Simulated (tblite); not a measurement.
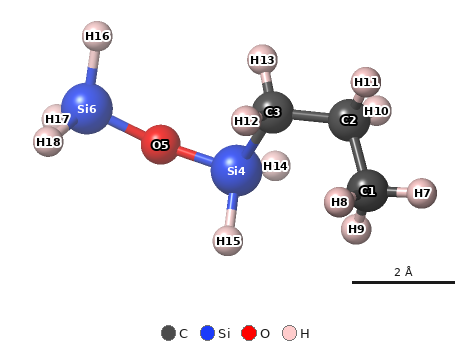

**Figure 1.** The starting structure (ball-and-stick view, seen at a tilt; atoms are numbered from 1 in the order of the input). Bond lengths as drawn: C–C 1.52 to 1.53 Å, C–H 1.09 Å, C–Si 1.90 Å, H–Si 1.46 Å and O–Si 1.62 Å.

**Molecular dynamics, with input and output: C$_{3}$H$_{12}$OSi$_{2}$**

C$_{3}$H$_{12}$OSi$_{2}$, computed with GFN2-xTB Langevin dynamics, gas phase (tblite 0.8.0).

Input file
```
{"job": {"kind": "md", "xc": "GFN2-xTB", "basis": "xTB", "temperature": 200, "steps": 2000, "every": 50}, "charge": 0, "multiplicity": 1}
C     -2.667958     0.625749    -0.041833
C     -1.920677    -0.698554     0.034383
C     -0.418502    -0.508665     0.234047
Si     0.466838     0.379404    -1.194619
O      2.069998     0.195038    -1.019238
Si     3.524778    -0.060331    -0.362348
H     -3.741214     0.457729    -0.105578
H     -2.466673     1.225074     0.843710
H     -2.355209     1.191581    -0.915447
H     -2.095163    -1.264590    -0.883228
H     -2.325268    -1.285239     0.864699
H     -0.256370     0.036533     1.167559
H      0.040966    -1.491291     0.372292
H      0.162435    -0.240215    -2.486391
H      0.242055     1.826882    -1.198434
H      3.493658    -1.351806     0.325196
H      4.451668    -0.058853    -1.490112
H      3.785878     1.027873     0.578926
```

The first line tells a small driver script what to run in tblite; the rest is the geometry in Å.

Hardware: 1 CPU thread, shared host.

Launched with:
```bash
OMP_NUM_THREADS=1 python <driver script> task.json out
```

The program's output
```
t/fs     T/K      E/eV
    0.0   169.6   -549.08440
   25.0   130.7   -548.85271
   50.0   109.9   -548.83438
   75.0   112.3   -548.76992
  100.0   139.1   -548.77903
  125.0   186.0   -548.74638
  150.0   199.7   -548.77929
  175.0   225.9   -548.79256
  200.0   238.3   -548.72156
  225.0   222.7   -548.69757
  250.0   240.5   -548.74653
  275.0   156.6   -548.38189
  300.0   213.4   -548.53979
  325.0   236.0   -548.66563
  350.0   216.2   -548.65063
  375.0   198.6   -548.63226
  400.0   200.1   -548.64020
  425.0   179.7   -548.63280
  450.0   177.9   -548.71030
  475.0   176.7   -548.53400
  500.0   187.0   -548.58775
  525.0   151.5   -548.57215
  550.0   163.7   -548.72589
  575.0   211.9   -548.77288
  600.0   153.3   -548.69440
  625.0   219.2   -548.84346
  650.0   184.4   -548.71236
  675.0   192.7   -548.67744
  700.0   221.7   -548.70662
  725.0   220.4   -548.74759
  750.0   129.2   -548.58714
  775.0   205.7   -548.64948
  800.0   187.2   -548.59402
  825.0   172.9   -548.63508
  850.0   171.9   -548.67976
  875.0   227.6   -548.74587
  900.0   138.5   -548.67154
  925.0   112.1   -548.70945
  950.0   134.0   -548.80132
  975.0   153.6   -548.80891
 1000.0   154.9   -548.82916
```

Trajectory as extended XYZ (Å, eV, eV/Å), 12 of the 41 frames kept, from step=0 to step=40
```
18
Properties=species:S:1:pos:R:3:forces:R:3 step=0 time_fs=0.0 energy=-549.08440 temperature=169.6
C    -2.6680    0.6257   -0.0418   -0.0027   0.0037   0.0022
C    -1.9207   -0.6986    0.0344   -0.0037   0.0057   0.0020
C    -0.4185   -0.5087    0.2340   -0.0009  -0.0002   0.0004
Si    0.4668    0.3794   -1.1946    0.0043  -0.0073  -0.0045
O     2.0700    0.1950   -1.0192    0.0044   0.0022   0.0041
Si    3.5248   -0.0603   -0.3623   -0.0016  -0.0033   0.0025
H    -3.7412    0.4577   -0.1056    0.0045  -0.0030   0.0004
H    -2.4667    1.2251    0.8437   -0.0076  -0.0029  -0.0026
H    -2.3552    1.1916   -0.9154    0.0028  -0.0046  -0.0046
H    -2.0952   -1.2646   -0.8832   -0.0078   0.0032   0.0027
H    -2.3253   -1.2852    0.8647    0.0008  -0.0012  -0.0037
H    -0.2564    0.0365    1.1676    0.0065  -0.0049   0.0008
H     0.0410   -1.4913    0.3723   -0.0007   0.0068   0.0032
H     0.1624   -0.2402   -2.4864    0.0013   0.0076   0.0046
H     0.2421    1.8269   -1.1984    0.0007  -0.0060  -0.0013
H     3.4937   -1.3518    0.3252    0.0007   0.0018  -0.0018
H     4.4517   -0.0589   -1.4901   -0.0024   0.0027  -0.0058
H     3.7859    1.0279    0.5789    0.0013  -0.0004   0.0011
18
Properties=species:S:1:pos:R:3:forces:R:3 step=4 time_fs=100.0 energy=-548.77903 temperature=139.1
C    -2.7880    0.3581    0.1938    0.8356   0.7735  -0.3482
C    -1.8176   -0.8110    0.2301   -0.8660  -1.0939   0.1058
C    -0.3646   -0.4259    0.4068    0.2003   0.6356   0.3590
Si    0.4598    0.3782   -1.1282    0.1967  -0.6320   0.5455
O     2.0454   -0.0628   -1.2169   -1.3337   0.4223  -0.0951
Si    3.4573    0.0280   -0.4738    1.0221  -0.6954   0.5449
H    -3.7977   -0.0344    0.1700   -0.0995   0.2876  -0.3623
H    -2.6853    0.9666    1.1049   -0.0082  -0.1846  -0.3031
H    -2.5154    1.0108   -0.6798   -0.6728  -0.5746   0.7484
H    -1.9490   -1.4254   -0.6730    0.1685   0.3409  -0.1219
H    -2.2055   -1.4965    1.0181    0.6303   0.3839   0.0672
H    -0.3101    0.2843    1.2691    0.0951  -0.5352  -0.4885
H     0.2249   -1.3003    0.6667   -0.0111  -0.1591   0.1663
H    -0.0671   -0.1089   -2.3743   -0.0932  -0.1455  -0.3939
H     0.3129    1.7923   -0.9270    0.1297   0.6536  -0.1104
H     3.8074   -1.4528   -0.3770    0.0415   0.9115  -0.1706
H     4.2681    0.9368   -1.3313   -0.1936  -0.3964   0.3467
H     3.3832    0.5056    0.9377   -0.0417   0.0079  -0.4898
18
Properties=species:S:1:pos:R:3:forces:R:3 step=7 time_fs=175.0 energy=-548.79256 temperature=225.9
C    -2.7049    0.2735    0.3128    0.3058   0.1595   0.8386
C    -1.8472   -0.9905    0.2615   -1.0323   0.0586   0.6897
C    -0.3629   -0.7437    0.3468    0.6552  -1.5631  -0.6528
Si    0.4309    0.2430   -1.0608    0.6527   0.8378   0.5143
O     2.0463    0.0270   -0.9579    0.6371  -0.0538   0.1076
Si    3.6475   -0.0044   -0.5768   -0.6133  -0.7105  -0.3767
H    -3.7401    0.0379    0.2516   -0.9243  -0.5154  -0.1667
H    -2.6206    0.7819    1.2959    0.4281  -0.0253  -0.7419
H    -2.5039    0.9210   -0.5235    0.3907   0.3935   0.0138
H    -2.1201   -1.5287   -0.6479    0.2361  -0.0653  -0.0350
H    -2.1631   -1.6202    1.1242    0.1893   0.1745  -0.4387
H    -0.0694   -0.2555    1.2506   -0.1410   0.4225   0.7663
H     0.0979   -1.7726    0.4373   -0.1305   0.8764  -0.2912
H     0.1055    0.0886   -2.4455   -0.2189  -0.5023  -0.5784
H     0.2562    1.6994   -0.8403   -0.0550  -0.1442   0.1507
H     4.2807   -0.8776   -1.6439   -0.3647   0.5023   0.6361
H     4.1910    1.3427   -0.5444   -0.0255   0.1579  -0.1320
H     3.7289   -0.5639    0.7907    0.0106  -0.0030  -0.3037
18
Properties=species:S:1:pos:R:3:forces:R:3 step=11 time_fs=275.0 energy=-548.38189 temperature=156.6
C    -2.3706    0.4528    0.2251    1.7760   1.0725   0.1159
C    -1.8437   -0.9657    0.1272   -1.3957   0.0588  -0.4238
C    -0.3830   -0.9588    0.4810    0.9380  -1.0460  -2.4163
Si    0.5310    0.1316   -0.8422    1.0369  -1.5434  -0.3456
O     2.1816   -0.0546   -0.6885   -1.0595   0.1081   0.1849
Si    3.7907   -0.0402   -0.7032    0.8452  -0.4632   0.1610
H    -3.3958    0.5969    0.4078   -1.2289  -0.1587  -0.2406
H    -1.8515    0.9682    1.0236   -0.0332  -0.0762   0.8560
H    -1.9849    1.0649   -0.6041   -0.8130  -0.4992  -0.3306
H    -2.1057   -1.2870   -0.8956    0.6452  -0.1984   0.1925
H    -2.4007   -1.6525    0.7720   -0.0057   0.1782   0.2712
H    -0.2611   -0.4920    1.4264    0.2540  -0.2760   0.9777
H    -0.0097   -2.0366    0.3938   -0.1751   1.4336   0.6231
H     0.1591   -0.3402   -2.2356    0.2362   0.1874   0.6845
H     0.3336    1.5400   -0.7571   -0.0589   0.7975   0.1532
H     4.1406   -1.0245   -1.7225   -0.0709   0.1862  -0.4185
H     4.2354    1.3536   -0.8541   -0.1575  -0.2147  -0.0474
H     4.5951   -0.6662    0.4140   -0.7332   0.4533   0.0027
18
Properties=species:S:1:pos:R:3:forces:R:3 step=15 time_fs=375.0 energy=-548.63226 temperature=198.6
C    -2.2920    0.1935    0.5354   -0.5881   0.0634  -0.4956
C    -1.5920   -1.0986    0.2267    0.3738  -0.3857  -1.0004
C    -0.0576   -0.9708    0.2376    0.4713  -0.1538  -0.4272
Si    0.9248    0.1978   -0.9301    0.4953   0.5521   0.4828
O     2.4880   -0.2352   -0.5956   -2.0826  -0.0319   0.1912
Si    4.0513   -0.1365   -0.8474    0.3667  -0.7381  -0.2282
H    -3.3683    0.2194    0.3609   -0.0071  -0.4879  -0.4009
H    -2.2207    0.4089    1.5629    0.5724   0.5677   1.2298
H    -1.8504    0.9437   -0.0831    0.2319   0.7508  -0.1144
H    -1.9488   -1.4609   -0.7540    0.3704   0.1168   0.1315
H    -1.8852   -1.8475    0.9352   -0.1127  -0.5156   0.5355
H     0.3181   -0.7104    1.2202   -0.3358   0.3114   0.4996
H     0.4354   -1.9413    0.0928   -0.4813  -0.2034  -0.2115
H     0.7904    0.1314   -2.3994   -0.1535  -0.0948   0.3299
H     0.8919    1.6333   -0.4478   -0.1573  -0.6257  -0.3052
H     4.3528   -1.5478   -1.2166    0.2306   0.5088   0.0801
H     4.0748    0.8396   -1.8980    0.5342   0.3394  -0.5308
H     4.6165    0.3410    0.3932    0.2717   0.0266   0.2336
18
Properties=species:S:1:pos:R:3:forces:R:3 step=18 time_fs=450.0 energy=-548.71030 temperature=177.9
C    -2.2845   -0.1180    0.8215    1.2986   0.3531  -0.1468
C    -1.4390   -1.1149   -0.0088   -0.4770   0.6690   0.4333
C     0.0547   -1.0173    0.2410   -0.0831   1.3594  -0.2499
Si    0.9182    0.1536   -0.9624   -0.1948   0.4361   0.2392
O     2.4970    0.0321   -0.5957    1.0707   0.3439  -0.3695
Si    4.1408    0.0266   -0.8918   -0.9141  -1.3182   0.5043
H    -3.3379   -0.2314    0.6156   -0.1160   0.0219   0.0137
H    -2.0733   -0.2759    1.8826   -0.2572  -0.0520  -0.1340
H    -1.9547    0.9238    0.5955   -0.3879  -0.7523   0.0287
H    -1.6381   -0.9380   -1.0558   -0.1139   0.0770  -0.3861
H    -1.7579   -2.1193    0.1996   -0.3499  -0.5120   0.2684
H     0.3070   -0.6233    1.2131   -0.3275   0.0226   0.6358
H     0.4883   -1.9682    0.2107    0.6264  -1.5092  -0.1606
H     0.7240   -0.2478   -2.3540    0.0312   0.1139  -0.0515
H     0.3198    1.5066   -0.6313    0.5870  -0.4709  -0.3660
H     4.5175   -1.4558   -0.8242   -0.2312   0.8680  -0.1202
H     4.3922    0.5281   -2.2366   -0.0097   0.1723   0.0896
H     4.7718    0.6600    0.2691   -0.1515   0.1773  -0.2286
18
Properties=species:S:1:pos:R:3:forces:R:3 step=22 time_fs=550.0 energy=-548.72589 temperature=163.7
C    -2.0985    0.0290    0.7211    0.8383  -0.3445  -0.3263
C    -1.4678   -1.1313   -0.0304    1.2175  -0.1100  -0.4071
C     0.0850   -1.0864    0.1214   -1.3786  -0.2693  -1.1067
Si    0.8378    0.2136   -1.0059    0.9739  -0.6190  -0.6361
O     2.4244    0.2070   -0.5557   -1.6732   0.4056   0.0414
Si    3.9387    0.1344   -1.0161    0.7065  -0.0202  -0.2915
H    -3.1096   -0.0094    0.4697   -1.9041   0.1078   0.0164
H    -1.9692   -0.1312    1.7875    0.0980   0.4800  -0.0358
H    -1.7373    0.9948    0.3335    0.2080  -0.4894   0.5796
H    -1.7112   -1.0401   -1.1008    0.0370  -0.0663   0.2633
H    -1.8175   -2.1300    0.2883   -0.1184   0.5910   0.1714
H     0.3258   -0.9704    1.1514    0.2891  -0.0063   0.7141
H     0.4465   -2.0432   -0.2472    0.2585  -0.2140   0.2541
H     0.7360   -0.2581   -2.4492    0.0396   0.2738   0.7232
H     0.3742    1.5671   -0.9172   -0.1183   0.5292   0.0906
H     4.1331   -1.2739   -1.1912    0.3397  -0.6025  -0.0968
H     4.1754    0.8632   -2.2364   -0.0287   0.2045  -0.4712
H     4.7274    0.7563    0.0080    0.2149   0.1493   0.5176
18
Properties=species:S:1:pos:R:3:forces:R:3 step=25 time_fs=625.0 energy=-548.84346 temperature=219.2
C    -2.1033    0.1593    0.6081   -0.1363   0.4656   0.1565
C    -1.5557   -1.1260   -0.0242    0.0767   0.2662   0.1283
C    -0.0384   -1.2652    0.0489    0.1052   0.5630   0.9810
Si    0.8837    0.0152   -0.9765    0.5454  -0.2050  -0.2933
O     2.4268    0.1337   -0.4245   -0.3569  -0.1450  -0.2985
Si    3.9673    0.1507   -0.9580   -0.6494   0.5129  -0.5592
H    -3.2041    0.1698    0.5281    0.4642  -0.0893   0.2159
H    -1.8070    0.2942    1.6586   -0.1836  -0.3079  -0.3088
H    -1.7528    1.0734    0.0866   -0.0756  -0.7298   0.1152
H    -1.8803   -1.0686   -1.0557    0.0184  -0.3676  -0.3532
H    -1.9598   -2.0387    0.4351   -0.3427   0.4240   0.0067
H     0.2593   -1.1604    1.1076   -0.1148   0.1799  -0.1766
H     0.2511   -2.2764   -0.1667    0.0831  -0.5005  -0.5132
H     0.7855   -0.2878   -2.4191    0.1797  -0.1742   0.1415
H     0.3542    1.3443   -0.8870   -0.1332   0.6410   0.2177
H     4.1357   -1.1176   -1.6384    0.2387  -0.2213  -0.0298
H     4.0495    1.2532   -1.9547    0.0902  -0.2844   0.2819
H     4.7450    0.4117    0.2237    0.1910  -0.0275   0.2880
18
Properties=species:S:1:pos:R:3:forces:R:3 step=29 time_fs=725.0 energy=-548.74759 temperature=220.4
C    -2.3523    0.0496    0.5542    0.8172   0.7030  -1.4912
C    -1.6034   -1.1623    0.0414    0.9518  -0.0612   0.6285
C    -0.0638   -1.1162    0.2056   -0.2265   0.2552  -0.4213
Si    0.8220    0.0389   -1.0047    0.0004   0.7439   0.7303
O     2.4169   -0.1689   -0.9041    0.9585   0.0142  -0.0986
Si    4.0477    0.0226   -0.8160   -1.1250  -0.4285  -0.6992
H    -3.3940   -0.0966    0.4057   -0.8929  -0.0397  -0.0399
H    -2.1622    0.2796    1.5725    0.2502  -0.1283   0.8687
H    -2.0364    0.9306   -0.0285   -0.1897  -0.2031   0.1378
H    -1.8571   -1.4503   -0.9696    0.0119   0.5876  -0.5270
H    -1.9267   -2.0069    0.5987   -0.4392  -0.9071   0.9183
H     0.2685   -0.8963    1.2361   -0.4397  -0.2702  -0.3958
H     0.2681   -2.1086   -0.0805    0.2383  -0.3483   0.3562
H     0.4132   -0.1761   -2.3599   -0.1231  -0.1233  -0.6178
H     0.7036    1.4313   -0.5707   -0.2397   0.1538  -0.0834
H     4.4413   -1.2771   -1.3223    0.3057  -0.0716  -0.1751
H     4.5603    1.2089   -1.4799   -0.1059   0.0641  -0.3565
H     4.3408    0.2027    0.5498    0.2478   0.0594   1.2659
18
Properties=species:S:1:pos:R:3:forces:R:3 step=33 time_fs=825.0 energy=-548.63508 temperature=172.9
C    -2.4092   -0.2354    0.4752    0.3190  -0.4070   1.0109
C    -1.4367   -1.2020   -0.1423   -0.9405  -0.3740  -1.1759
C    -0.0154   -0.8377    0.1266    1.4132  -0.5022  -2.1154
Si    0.9349    0.2808   -1.1549   -1.3434   0.2606   0.5264
O     2.4285   -0.3178   -1.1384    0.1567   0.1000  -0.0552
Si    3.9373   -0.0223   -0.6899    1.1348   0.3150   1.0830
H    -3.4103   -0.4979    0.1674   -0.2747   0.1732   0.2046
H    -2.2710   -0.3441    1.5678   -0.5152   0.4227  -0.4204
H    -2.1467    0.7546    0.1613   -0.1195   0.5756  -0.0146
H    -1.6602   -1.1962   -1.2277    0.3636  -0.2538   0.2762
H    -1.6687   -2.2065    0.2335    0.1334   0.0551  -0.0704
H     0.1195   -0.5251    1.1042    0.0741   0.8614   1.9214
H     0.5731   -1.7579    0.0650    0.1000  -0.2137  -0.0383
H     0.3976    0.0171   -2.4834    0.0762  -0.0181  -0.1446
H     0.9728    1.7538   -0.9094   -0.0422  -0.5207   0.0478
H     4.6332   -1.2325   -1.0510    0.1040  -0.3499  -0.1461
H     4.5428    1.1251   -1.3984   -0.3358  -0.1293   0.1577
H     4.0893    0.1537    0.8349   -0.3037   0.0050  -1.0470
18
Properties=species:S:1:pos:R:3:forces:R:3 step=36 time_fs=900.0 energy=-548.67154 temperature=138.5
C    -2.2549   -0.1157    0.2200   -0.5176  -1.0072   1.2345
C    -1.3395   -1.2935    0.1038   -0.9378  -2.0075  -0.4370
C     0.0931   -0.9664    0.2040    2.1719   0.3832   0.1627
Si    0.8169    0.1939   -1.1251   -0.4523   0.8685   0.1203
O     2.4425    0.0668   -1.1401   -0.8396   0.0268  -0.2039
Si    3.9643    0.0316   -0.6316    0.4036   0.5625   0.6757
H    -3.2778   -0.4829    0.0102    0.4624   0.7765   0.2211
H    -2.1046    0.1541    1.2549   -0.7334   0.7044   0.3313
H    -1.9221    0.6782   -0.3908   -0.0816   0.6698  -0.7688
H    -1.5704   -1.7631   -0.8734    0.3834  -0.1468   0.3497
H    -1.5596   -2.0598    0.9152   -0.1337   0.7074  -0.8757
H     0.3442   -0.5678    1.2223   -0.1964  -0.3864  -0.7038
H     0.6792   -1.8915    0.0524   -0.1548   0.1231   0.4353
H     0.2925   -0.0830   -2.4583    0.2249  -0.2686  -0.1420
H     0.3974    1.6255   -0.9010    0.4192  -0.4722   0.0889
H     4.3613   -1.3585   -0.4985   -0.0252  -0.2072   0.1263
H     4.7846    0.6556   -1.6681   -0.0774   0.0943   0.0047
H     3.9847    0.7998    0.6690    0.0844  -0.4207  -0.6191
18
Properties=species:S:1:pos:R:3:forces:R:3 step=40 time_fs=1000.0 energy=-548.82916 temperature=154.9
C    -2.1683   -0.3816    0.0520   -0.5489   0.4974   0.3205
C    -1.1081   -1.4594   -0.0168   -0.6569  -1.4004   0.0389
C     0.3100   -1.0089    0.1183    0.7685   1.2510   0.0650
Si    0.8327    0.3797   -1.0943   -0.5511  -0.4445   0.0770
O     2.4093    0.5462   -0.8756    1.0915  -0.0236  -0.1143
Si    4.0098    0.2396   -0.7163   -0.4622   0.8081  -0.6237
H    -3.1595   -0.8471    0.1813    0.3775   0.2651   0.0898
H    -2.0248    0.3964    0.8322    0.0510  -0.7578  -0.3089
H    -2.1857    0.1374   -0.9018   -0.0008   0.1631  -0.0389
H    -1.2494   -1.9229   -1.0171    0.2091  -0.0174   0.4916
H    -1.2847   -2.2786    0.7385   -0.1041   0.7419  -0.5032
H     0.5026   -0.5715    1.1272   -0.1480  -0.6316  -0.4342
H     0.9792   -1.8563   -0.0499   -0.0146   0.0485   0.2880
H     0.5489    0.0358   -2.4769    0.0519  -0.1762  -0.2881
H     0.2698    1.6916   -0.8585   -0.0965   0.2886   0.2127
H     4.1295   -0.7642    0.2933    0.1330  -0.6822   0.3234
H     4.5606   -0.1100   -2.0680   -0.2482   0.1525   0.6594
H     4.4600    1.5046   -0.1161    0.1486  -0.0827  -0.2550
```

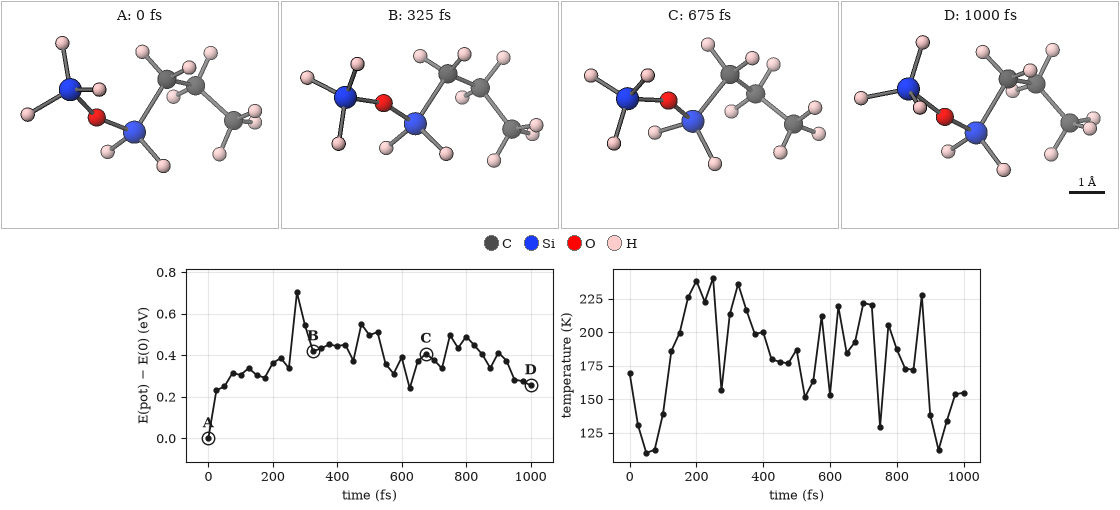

**Figure 2.** Frames of the molecular dynamics (ball-and-stick, seen at a tilt) above the curves, on which the letters mark them. The trajectory kept here has 41 frames over 1000 fs. The temperature starts at 170 K, ranges from 110 to 240 K and averages 176 K over the second half. The potential energy ends 0.255 eV above its first value. After an unweighted best fit of the last frame on the first, the root-mean-square displacement is 0.34 Å, and H17 has moved furthest (0.78 Å).

Key numbers

| quantity | value |
| --- | --- |
| outcome | finished |
| mean temperature over the second half | 176 K |
| trajectory | 41 frames kept, 1000 fs |
| wall time | 14 s |
| peak memory | 0.17 GiB |

Hardware used: one thread of Arm Neoverse V1. The machine was shared with other jobs.
